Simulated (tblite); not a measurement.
```xyz
12
charge 0, multiplicity 1
C    -1.3269    0.3298    0.1675
C    -0.2882   -0.7443   -0.1392
N     0.8846   -0.1642   -0.7804
N     1.6955    0.6428    0.0561
H    -1.5546    0.8878   -0.7368
H    -2.2382   -0.1296    0.5412
H    -0.9602    1.0230    0.9222
H    -0.7070   -1.4696   -0.8402
H    -0.0273   -1.2781    0.7945
H     1.4813   -0.9025   -1.1468
H     1.2573    1.5558    0.1373
H     1.7849    0.2484    0.9985
```

Describe the molecule in this file.

The molecule is C₂H₈N₂. As SMILES it reads `CCNN`. It has no ring. The point group is C1. Coordination: 2 C tetrahedral; 2 N trigonal pyramidal.

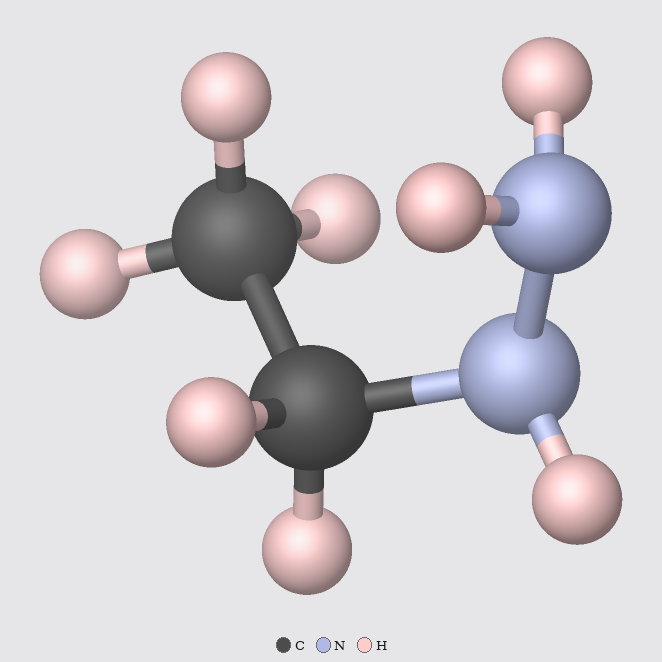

The picture comes from a calculation with tblite.

Cost: the GFN2-xTB harmonic vibrations run behind this (12 atoms in its input) took 0.16 s on one thread of Intel Xeon Platinum 8488C, with a peak memory of 0.18 GiB. The host was shared with other jobs, which can slow a run.
